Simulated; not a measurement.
**H3NSi···NH3: density, localisation and related maps**

Input file:

```
crystal:
  periodic: [false, false, false]
  atoms:
    - { symbol: Si, position_ang: [-0.755856, 0.086007, 0.554126] }
    - { symbol: H, position_ang: [1.711898, -0.006884, 1.548026] }
    - { symbol: "N", position_ang: [2.257261, -0.010849, 0.658702] }
    - { symbol: H, position_ang: [1.969913, -0.847329, 0.132163] }
    - { symbol: H, position_ang: [1.938182, 0.805208, 0.119178] }
    - { symbol: "N", position_ang: [-0.839734, 1.400011, -0.589076] }
    - { symbol: H, position_ang: [-0.787929, 1.336037, -1.611641] }
    - { symbol: H, position_ang: [-1.005696, 2.365923, -0.284099] }
    - { symbol: H, position_ang: [-0.569741, -0.998624, -0.541879] }
basis:
  gaussian: { orbitals: def2-SVP }
hamiltonian:
  xc: pbe
  dispersion: d4
relax:
  f_tol: 0.03
  max_steps: 50
output:
  orbitals: {}
```

Command:

```sh
dft run input.yaml --threads 1 --pin off --max-ram 2048MiB --backend cpu --events-out ev --progress --plain --runs-dir out
```

The fields are those of the run's last geometry, not of the input's.

Method: RKS PBE-D4/def2-SVP.

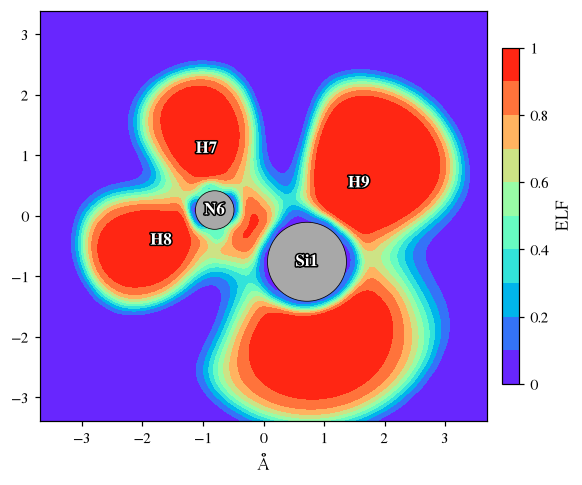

Figure 1. Electron localisation function on the plane of atoms Si1, N6 and H7. Grey discs cover the atomic cores.

**Read the bonding off the picture.**

- The section cuts through Si, N and H sites.
- Si–N (1.75 Å): the ELF peaks at about 0.90 between the atoms, as expected for a shared but strongly polarised pair.
- N–H (1.02 Å): the ELF climbs to about 1 towards the hydrogen, as it does in any bond to H: an ordinary covalent bond to hydrogen.
- Si–H (1.55 Å): the ELF climbs to about 1 towards the hydrogen.
- The ELF also peaks beside Si1, away from the bonds: lone-pair regions.

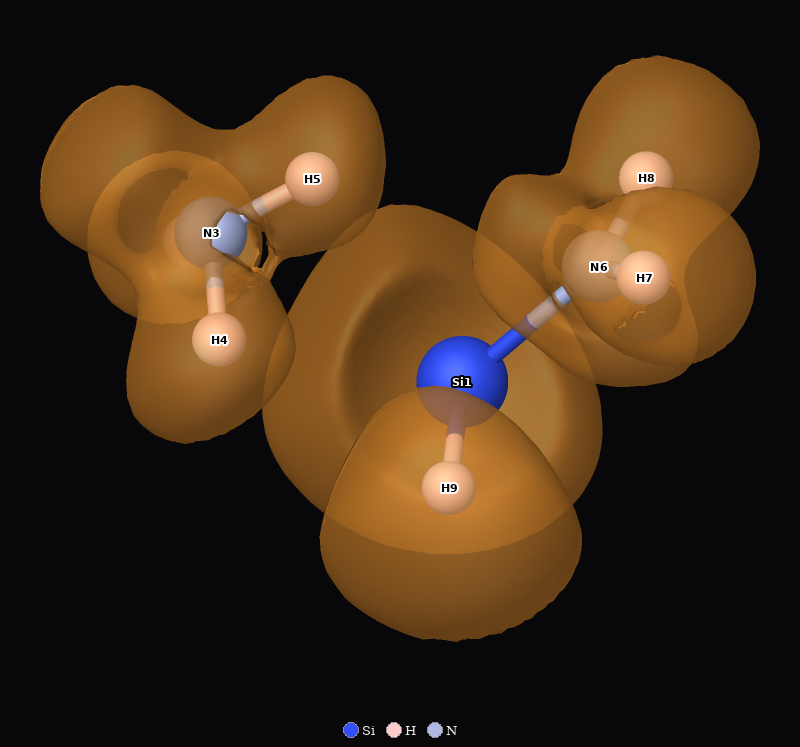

Figure 2. Isosurface of the electron localisation function at 0.75 (orange), seen across its widest extent. Core shells and regions of very low density are left out.

**What do the ELF domains correspond to?**

The surface consists of one region around a hydrogen nucleus, one lobe on Si, pointing away from the bonds (lone pairs) and two joined regions spread over several atoms (H, N), in which their bonds and any lone pairs are merged.


Si1···N3 (2.90 Å): the ELF is about 0.15 at the midpoint.

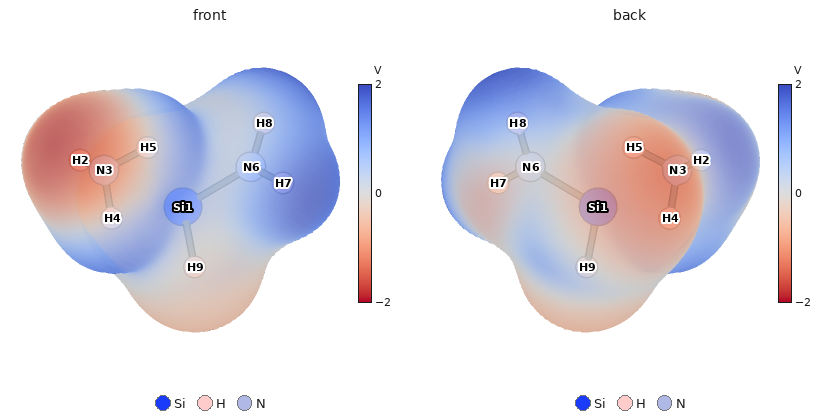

Figure 3. The molecular electrostatic potential painted on the density surface at 0.002 e/bohr³, seen from the front and from behind; the colour scale runs from red (negative) to blue (positive).

**Where is the surface potential most negative and most positive?**

The most negative region (about −1.5 V, or −35 kcal/mol for a unit charge) lies over N3, the most positive (about +1.7 V, or +39 kcal/mol for a unit charge) over H7 and H8. N3 is a likely acceptor of a hydrogen bond.

Cost: the PBE-D4/def2-SVP relaxation behind this (9 atoms in its input) took 18 s on one thread of Arm Neoverse V1, with a peak memory of 0.14 GiB. The host was shared, and the program was a development build.
